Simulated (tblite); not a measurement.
## Run report: C6H11FSi, geometry relaxation (part 1 of 4)

The run: geometry relaxation of C6H11FSi. Method and program: GFN2-xTB geometry optimisation, gas phase (tblite 0.8.0).

It belongs to a series of runs on one base structure; here: C replaced by Si.

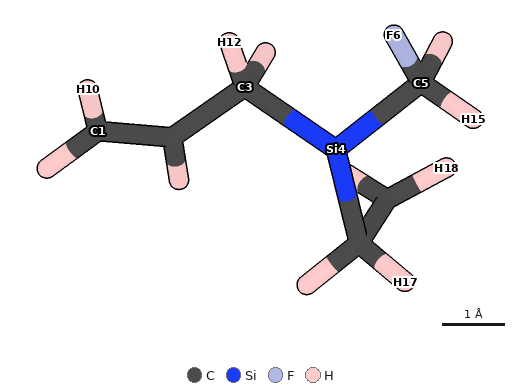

The structure as given in the input (stick view, seen at a tilt; atoms are numbered from 1 in the order of the input). Bond lengths as drawn: C–C 1.36 to 1.49 Å, C–F 1.36 Å, C–H 1.08 to 1.10 Å and C–Si 1.77 to 1.91 Å.

Input:
```
{"job": {"kind": "relax", "xc": "GFN2-xTB", "basis": "xTB"}, "charge": 0, "multiplicity": 1}
C      2.943400    -0.094400     1.480600
C      1.986100     0.326300     0.616100
C      1.038000    -0.603400    -0.069800
Si    -0.803000    -0.297300     0.350600
C     -1.915700    -1.562600    -0.440400
F     -1.577700    -2.799200     0.004400
C     -1.363600     1.368200     0.518500
C     -1.223300     1.576600    -0.919800
H      3.617600     0.616000     1.946200
H      3.055500    -1.140800     1.740300
H      1.921100     1.382900     0.392600
H      1.255600    -1.649600     0.159900
H      1.148500    -0.480300    -1.145500
H     -1.802800    -1.564200    -1.538500
H     -2.968900    -1.383900    -0.196200
H     -0.747300     2.015600     1.159200
H     -2.374300     1.492300     0.923100
H     -1.959200     1.120600    -1.593600
H     -0.239600     1.686500    -1.347600
```

The first line tells a small driver script what to run in tblite; the rest is the geometry in Å.

Machine: 1 CPU thread, shared host.

Launch command:
```bash
OMP_NUM_THREADS=1 python <driver script> task.json out
```

What the program printed:
```
step      E/eV     max force
  0    -673.26056    4.781
  1    -673.54757    1.695
  2    -673.66018    1.517
  3    -673.80760    1.529
  4    -674.00529    1.577
  5    -674.02191    2.290
  6    -674.23639    1.823
  7    -674.35615    1.584
  8    -674.47822    1.576
  9    -674.52239    0.567
 10    -674.54455    0.371
 11    -674.57726    0.330
 12    -674.58764    0.346
 13    -674.62667    0.415
 14    -674.65760    0.471
 15    -674.69361    0.423
 16    -674.71828    0.399
 17    -674.73811    0.311
 18    -674.75369    0.352
 19    -674.77147    0.375
 20    -674.79013    0.357
 21    -674.80796    0.340
 22    -674.82252    0.276
 23    -674.83324    0.263
 24    -674.83988    0.158
 25    -674.84305    0.143
 26    -674.84485    0.103
 27    -674.84623    0.107
 28    -674.84735    0.098
 29    -674.84849    0.116
 30    -674.84986    0.109
 31    -674.85139    0.119
 32    -674.85270    0.097
 33    -674.85356    0.059
 34    -674.85418    0.056
 35    -674.85482    0.085
 36    -674.85568    0.096
 37    -674.85644    0.067
 38    -674.85702    0.062
 39    -674.85750    0.055
 40    -674.85802    0.058
 41    -674.85859    0.062
 42    -674.85914    0.060
 43    -674.85967    0.062
 44    -674.86034    0.067
 45    -674.86130    0.080
 46    -674.86256    0.105
 47    -674.86386    0.087
 48    -674.86499    0.070
 49    -674.86601    0.079
 50    -674.86711    0.080
 51    -674.86843    0.114
 52    -674.87004    0.135
 53    -674.87193    0.122
 54    -674.87384    0.124
 55    -674.87548    0.113
 56    -674.87684    0.095
 57    -674.87818    0.082
 58    -674.87962    0.088
 59    -674.87911    0.257
 60    -674.88158    0.073
 61    -674.88217    0.053
 62    -674.88326    0.059
 63    -674.88360    0.046
 64    -674.88417    0.052
 65    -674.88447    0.050
 66    -674.88481    0.042
 67    -674.88521    0.044
 68    -674.88558    0.042
 69    -674.88584    0.048
 70    -674.88609    0.041
 71    -674.88644    0.046
 72    -674.88709    0.047
 73    -674.88748    0.055
 74    -674.88780    0.049
 75    -674.88807    0.037
 76    -674.88838    0.043
 77    -674.88867    0.043
 78    -674.88893    0.036
 79    -674.88915    0.037
 80    -674.88940    0.044
 81    -674.88979    0.051
 82    -674.89039    0.057
 83    -674.89114    0.068
 84    -674.89188    0.051
 85    -674.89232    0.074
 86    -674.89214    0.103
 87    -674.89274    0.045
 88    -674.89290    0.037
 89    -674.89349    0.032
 90    -674.89359    0.025
 91    -674.89370    0.020
 92    -674.89376    0.020
 93    -674.89385    0.020
 94    -674.89393    0.020
 95    -674.89402    0.026
 96    -674.89412    0.031
 97    -674.89426    0.033
 98    -674.89442    0.041
 99    -674.89461    0.040
100    -674.89481    0.032
101    -674.89498    0.031
102    -674.89515    0.035
103    -674.89536    0.033
104    -674.89570    0.038
105    -674.89614    0.043
106    -674.89657    0.048
107    -674.89692    0.040
108    -674.89713    0.045
109    -674.89732    0.046
110    -674.89765    0.049
111    -674.89792    0.046
112    -674.89809    0.040
113    -674.89822    0.031
114    -674.89836    0.023
115    -674.89850    0.021
116    -674.89860    0.019
117    -674.89866    0.017
118    -674.89870    0.016
119    -674.89877    0.017
120    -674.89887    0.021
121    -674.89901    0.034
122    -674.89916    0.026
123    -674.89928    0.025
124    -674.89937    0.021
125    -674.89949    0.030
126    -674.89963    0.033
127    -674.89981    0.034
128    -674.90005    0.049
129    -674.90040    0.058
130    -674.90093    0.061
131    -674.90160    0.118
132    -674.90096    0.152
133    -674.90276    0.050
134    -674.90324    0.041
135    -674.90400    0.048
136    -674.90429    0.048
137    -674.90473    0.065
138    -674.90515    0.048
139    -674.90542    0.037
140    -674.90560    0.033
141    -674.90580    0.031
142    -674.90596    0.021
143    -674.90607    0.020
144    -674.90615    0.017
145    -674.90619    0.014
146    -674.90623    0.012
147    -674.90628    0.014
148    -674.90635    0.018
149    -674.90642    0.021
150    -674.90648    0.024
151    -674.90653    0.020
152    -674.90659    0.018
153    -674.90666    0.018
154    -674.90672    0.019
155    -674.90678    0.016
156    -674.90683    0.014
157    -674.90688    0.015
158    -674.90693    0.015
159    -674.90697    0.015
160    -674.90702    0.014
161    -674.90707    0.014
162    -674.90712    0.016
163    -674.90715    0.014
164    -674.90717    0.011
165    -674.90720    0.011
166    -674.90722    0.012
167    -674.90725    0.011
168    -674.90727    0.014
169    -674.90730    0.013
170    -674.90732    0.011
171    -674.90735    0.010
172    -674.90737    0.009
```

Trajectory as extended XYZ (Å, eV, eV/Å), 43 of the 173 frames kept, from step=0 to step=172:
```
19
Properties=species:S:1:pos:R:3:forces:R:3 step=0 energy=-673.26056
C     2.9434   -0.0944    1.4806   -1.2570   0.6620  -1.0610
C     1.9861    0.3263    0.6161    1.4510  -0.9440   1.2950
C     1.0380   -0.6034   -0.0698    0.0320   0.0050   0.0480
Si   -0.8030   -0.2973    0.3506    2.0040  -2.1140   0.0220
C    -1.9157   -1.5626   -0.4404   -0.7370   0.1160  -0.9500
F    -1.5777   -2.7992    0.0044    0.0030  -0.7630   0.1330
C    -1.3636    1.3682    0.5185   -1.5520   4.2050   1.6630
C    -1.2233    1.5766   -0.9198    0.0600  -1.5540  -0.5540
H     3.6176    0.6160    1.9462   -0.1630  -0.2590  -0.1020
H     3.0555   -1.1408    1.7403   -0.0200   0.2900  -0.0760
H     1.9211    1.3829    0.3926   -0.1390  -0.1220  -0.0860
H     1.2556   -1.6496    0.1599    0.2060   0.1510   0.0520
H     1.1485   -0.4803   -1.1455    0.1410  -0.0410  -0.1890
H    -1.8028   -1.5642   -1.5385   -0.1500  -0.2680   0.1910
H    -2.9689   -1.3839   -0.1962    0.0140  -0.1800  -0.0700
H    -0.7473    2.0156    1.1592    0.0450  -0.1730  -0.4360
H    -2.3743    1.4923    0.9231    0.0180  -0.0480  -0.3630
H    -1.9592    1.1206   -1.5936    0.2120   0.6370   0.3920
H    -0.2396    1.6865   -1.3476   -0.1680   0.4010   0.0900
19
Properties=species:S:1:pos:R:3:forces:R:3 step=4 energy=-674.00529
C     2.9343   -0.0884    1.4824   -0.6270   0.3090  -0.6020
C     2.0057    0.3047    0.6211    0.6760  -0.3100   0.3750
C     1.0916   -0.6101   -0.0826   -0.6550  -0.1410   0.0410
Si   -0.7400   -0.2770    0.3827   -0.6950   0.4470  -1.3430
C    -1.9376   -1.5774   -0.4753    0.3880   0.1370   0.5080
F    -1.6022   -2.8456   -0.0074   -0.1870   0.2710  -0.1730
C    -1.4217    1.5313    0.5382    0.0280  -0.5400   1.4770
C    -1.1648    1.3556   -0.8716    0.4870  -1.2390  -0.6430
H     3.6013    0.5946    1.9377    0.3670   0.4440   0.3520
H     3.0515   -1.1101    1.7303    0.1040  -0.6840   0.1690
H     1.9070    1.3430    0.3887   -0.0640   0.4460  -0.1520
H     1.2944   -1.6449    0.1651    0.2370  -0.1670   0.0020
H     1.1787   -0.4853   -1.1611    0.1370  -0.0380  -0.0590
H    -1.8254   -1.6080   -1.5639   -0.0480  -0.0750   0.1520
H    -2.9858   -1.4047   -0.2047    0.1790  -0.0920  -0.1090
H    -0.7008    2.0741    1.1533   -0.5890   0.2610  -0.3750
H    -2.4510    1.5140    0.9083    0.4920   0.4370  -0.2400
H    -1.9798    1.1904   -1.5707    0.0980   0.2940   0.3540
H    -0.2653    1.7528   -1.3305   -0.3290   0.2370   0.2660
19
Properties=species:S:1:pos:R:3:forces:R:3 step=8 energy=-674.47822
C     2.9365   -0.0882    1.4826    0.1140  -0.0440   0.0470
C     2.0208    0.2999    0.6120   -0.2040   0.0520   0.1080
C     1.0674   -0.6272   -0.0744    0.4760  -0.0070   0.0060
Si   -0.7756   -0.2262    0.2177    0.8900  -1.3000   0.0430
C    -1.9233   -1.5795   -0.4517   -0.3550  -0.3820  -0.2500
F    -1.6254   -2.8471   -0.0184    0.1280  -0.1990   0.2650
C    -1.4117    1.4741    0.6201   -0.0230   0.1750  -0.0900
C    -1.1173    1.2119   -0.8728   -0.3300   1.2040  -0.4740
H     3.6135    0.6139    1.9594   -0.1930  -0.2270  -0.1100
H     3.0585   -1.1384    1.7375    0.0060   0.3280  -0.0380
H     1.8988    1.3556    0.3736    0.0660  -0.2400   0.0100
H     1.3299   -1.6589    0.1666   -0.1200   0.0650   0.0490
H     1.2016   -0.4961   -1.1584    0.0430  -0.1380   0.1880
H    -1.8359   -1.6252   -1.5418    0.0170   0.0300  -0.0160
H    -2.9731   -1.4188   -0.2166   -0.1390   0.0900   0.1120
H    -0.7429    2.1473    1.1280   -0.1020   0.1170   0.0600
H    -2.4458    1.5838    0.8908   -0.0850   0.1740   0.0920
H    -1.9751    1.2350   -1.5226   -0.2140   0.1390  -0.0410
H    -0.3109    1.7934   -1.2917    0.0250   0.1640   0.0380
19
Properties=species:S:1:pos:R:3:forces:R:3 step=12 energy=-674.58764
C     2.9392   -0.0876    1.4810    0.0250   0.0090   0.0780
C     2.0144    0.3005    0.6262    0.0530  -0.0370  -0.0380
C     1.1009   -0.6354   -0.0718   -0.1000  -0.0910  -0.0610
Si   -0.7411   -0.2579    0.1563   -0.1860   0.1840   0.0640
C    -1.9426   -1.6106   -0.4590    0.0870   0.0560   0.0210
F    -1.6193   -2.8650    0.0057   -0.0780  -0.0250   0.0360
C    -1.4053    1.4547    0.6209   -0.0250   0.0620  -0.0490
C    -1.1319    1.2522   -0.8806   -0.0840   0.2570  -0.1550
H     3.6049    0.6045    1.9585    0.0740   0.0940   0.0810
H     3.0623   -1.1242    1.7383    0.0320  -0.0870   0.0310
H     1.9031    1.3441    0.3715   -0.0230   0.0380  -0.0050
H     1.3282   -1.6655    0.1759    0.1070  -0.1370   0.1090
H     1.2182   -0.5124   -1.1483    0.3040  -0.1020  -0.1300
H    -1.8394   -1.6313   -1.5458   -0.1510  -0.2620  -0.0580
H    -2.9848   -1.4134   -0.2051    0.0340  -0.0820   0.0510
H    -0.7629    2.1618    1.1306   -0.0090  -0.1440  -0.0260
H    -2.4413    1.6050    0.8983    0.0960  -0.1280   0.0050
H    -2.0002    1.2626   -1.5244   -0.0100   0.2170   0.0390
H    -0.3122    1.8272   -1.2881   -0.1450   0.1790   0.0080
19
Properties=species:S:1:pos:R:3:forces:R:3 step=16 energy=-674.71828
C     2.9498   -0.0830    1.5064   -0.0490  -0.0420  -0.0610
C     2.0256    0.2774    0.6329    0.0160  -0.0310  -0.0540
C     1.1394   -0.6883   -0.0935   -0.0180   0.1660   0.0220
Si   -0.7328   -0.2280    0.0178    0.1270  -0.0950  -0.2180
C    -1.9523   -1.6570   -0.4707    0.0320   0.1300  -0.0440
F    -1.6462   -2.8967    0.0609    0.1180   0.2890  -0.0090
C    -1.4058    1.4502    0.6025    0.0100  -0.0480   0.0570
C    -1.1730    1.3589   -0.9173    0.0240  -0.0950   0.1010
H     3.6111    0.6201    1.9905   -0.1390  -0.0600  -0.0490
H     3.0861   -1.1249    1.7549    0.0460   0.0680   0.0650
H     1.8982    1.3210    0.3653   -0.0140  -0.1110   0.0390
H     1.3690   -1.7127    0.2334   -0.2320   0.3060  -0.1090
H     1.3871   -0.6021   -1.1641   -0.0320  -0.1840   0.2380
H    -1.9193   -1.7697   -1.5637   -0.0830  -0.1050   0.2080
H    -2.9828   -1.4450   -0.1676    0.1270   0.0300  -0.0490
H    -0.7848    2.1567    1.1299    0.2570  -0.0930   0.0590
H    -2.4273    1.6000    0.9150   -0.1570  -0.2460   0.0030
H    -2.0695    1.4334   -1.5139    0.0210   0.0660  -0.0860
H    -0.3823    1.9988   -1.2786   -0.0540   0.0540  -0.1140
19
Properties=species:S:1:pos:R:3:forces:R:3 step=20 energy=-674.79013
C     2.9469   -0.0917    1.5083    0.0190  -0.0140   0.0480
C     2.0314    0.2654    0.6291   -0.0810   0.0730   0.0560
C     1.1411   -0.6774   -0.0991    0.0000  -0.1130  -0.1010
Si   -0.7152   -0.2110   -0.0916   -0.0680   0.2310  -0.0420
C    -1.9446   -1.6457   -0.4796   -0.0340  -0.0790  -0.0330
F    -1.6148   -2.8507    0.1026    0.2420   0.0410   0.1980
C    -1.3982    1.4237    0.6026    0.0300  -0.0250  -0.0930
C    -1.1963    1.4200   -0.9292    0.0510  -0.1260  -0.0770
H     3.5854    0.6218    1.9965    0.0120   0.0820   0.0110
H     3.1076   -1.1203    1.7803   -0.0380  -0.0850  -0.0010
H     1.8947    1.3018    0.3700    0.0360   0.1840  -0.0060
H     1.3267   -1.6869    0.2510   -0.1810  -0.2100   0.2250
H     1.4633   -0.6833   -1.1403   -0.0390   0.0820  -0.2380
H    -1.9767   -1.8577   -1.5473    0.0260   0.0810  -0.1930
H    -2.9621   -1.4391   -0.1528   -0.0640   0.1980   0.0670
H    -0.7482    2.1057    1.1406   -0.0840  -0.1730   0.0150
H    -2.4299    1.5261    0.9251    0.1840  -0.1090   0.0310
H    -2.0924    1.5230   -1.5265   -0.0270  -0.0430   0.0690
H    -0.4285    2.0855   -1.2997    0.0170   0.0070   0.0640
19
Properties=species:S:1:pos:R:3:forces:R:3 step=25 energy=-674.84305
C     2.9366   -0.0956    1.5129   -0.0680   0.0410  -0.0020
C     2.0193    0.2645    0.6313    0.0100  -0.0400  -0.0440
C     1.1381   -0.6864   -0.1192    0.0330   0.0070   0.0150
Si   -0.7042   -0.1910   -0.1945    0.0660  -0.0010   0.0130
C    -1.9395   -1.6354   -0.4939    0.0530   0.0710  -0.0230
F    -1.5358   -2.7772    0.1694   -0.0050   0.0530  -0.0120
C    -1.3815    1.3882    0.5805    0.0220  -0.0540   0.0030
C    -1.2081    1.4595   -0.9556    0.0050  -0.0010  -0.0050
H     3.5628    0.6349    2.0003   -0.0340  -0.0390  -0.0110
H     3.1100   -1.1243    1.7950   -0.0950   0.0800  -0.0710
H     1.9021    1.3131    0.3789   -0.0210  -0.1090  -0.0020
H     1.2376   -1.6880    0.3025    0.0130   0.0160  -0.0190
H     1.5010   -0.7325   -1.1527   -0.0050  -0.0360   0.0560
H    -2.0107   -1.9032   -1.5515    0.0160  -0.0260   0.0340
H    -2.9413   -1.3948   -0.1308    0.0470  -0.0210   0.0070
H    -0.7288    2.0243    1.1592   -0.0010   0.0340  -0.0120
H    -2.3978    1.4355    0.9434   -0.0140   0.0210  -0.0120
H    -2.1180    1.5709   -1.5283   -0.0240  -0.0100   0.0390
H    -0.4516    2.1466   -1.3069    0.0010   0.0140   0.0460
19
Properties=species:S:1:pos:R:3:forces:R:3 step=29 energy=-674.84849
C     2.9254   -0.0907    1.5152    0.0040  -0.0240  -0.0080
C     2.0176    0.2589    0.6239   -0.0210   0.0390   0.0040
C     1.1418   -0.6930   -0.1220   -0.0100  -0.0320  -0.0160
Si   -0.6918   -0.1861   -0.2158   -0.0150  -0.0070   0.0120
C    -1.9304   -1.6261   -0.4990    0.0020  -0.0310   0.0130
F    -1.5226   -2.7567    0.1805    0.0430  -0.0100   0.0120
C    -1.3760    1.3768    0.5789   -0.0090   0.0490   0.0110
C    -1.2101    1.4671   -0.9587   -0.0080   0.0320   0.0470
H     3.5540    0.6344    2.0022   -0.0180   0.0230   0.0190
H     3.0937   -1.1180    1.7874   -0.0340  -0.0740   0.0240
H     1.8970    1.3024    0.3753   -0.0460   0.0710  -0.0790
H     1.2283   -1.6896    0.3105    0.0270  -0.0360  -0.0010
H     1.5139   -0.7517   -1.1487    0.0180  -0.0500  -0.0290
H    -2.0152   -1.9195   -1.5478    0.0320   0.0180  -0.0050
H    -2.9285   -1.3898   -0.1255    0.0150   0.0440  -0.0120
H    -0.7280    2.0176    1.1580    0.0150   0.0180  -0.0060
H    -2.3923    1.4247    0.9432   -0.0040  -0.0160  -0.0080
H    -2.1274    1.5827   -1.5192    0.0180  -0.0210   0.0130
H    -0.4590    2.1658   -1.2983   -0.0090   0.0070   0.0090
```

Timing: the GFN2-xTB geometry optimisation behind this (19 atoms in its input) took 4.2 s of wall time on one thread of Intel Xeon at 2.7 GHz, with a peak memory of 0.18 GiB. The machine was shared with other jobs.
